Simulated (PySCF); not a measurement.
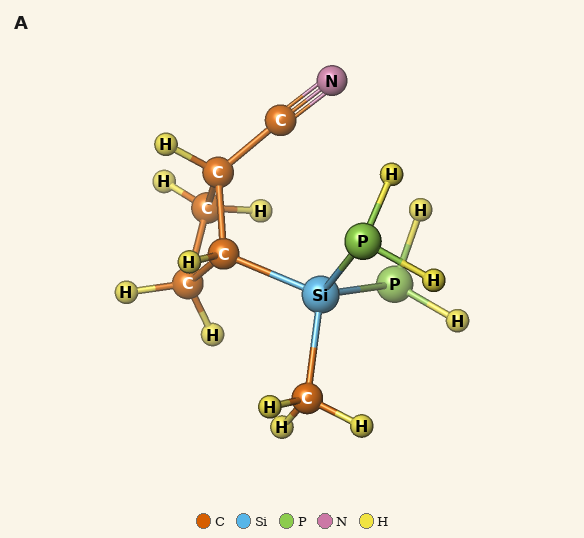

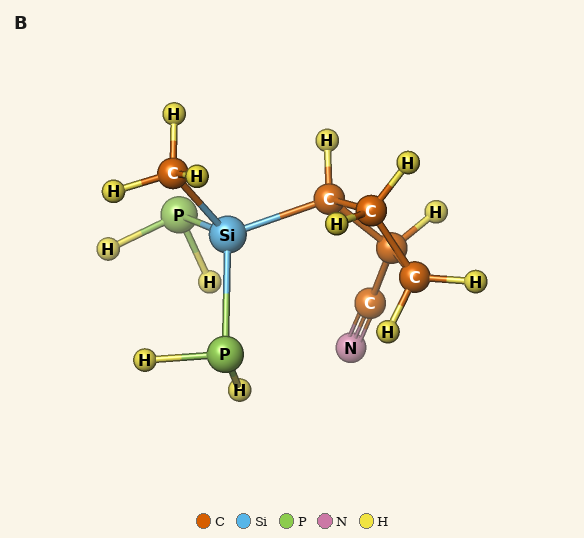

Depth is shown by fading: the farther an atom, the more it takes the colour of the background. The geometry was computed by an optimisation with PBE0-D3(BJ)/def2-SVP. No frequency run is at hand to confirm it as a minimum.

### Are A and B the same structure? If not, how do they differ?

No. They are enantiomers, mirror images that no rotation superimposes: A is C[Si](P)(P)[C@@H]1CC[C@@H]1C#N (R, R), B is C[Si](P)(P)[C@H]1CC[C@H]1C#N (S, S). Their energies are equal.

The PBE0-D3(BJ)/def2-SVP geometry optimisation behind this (23 atoms in its input) took 7.4 min (wall time) on one thread (processor not recorded).
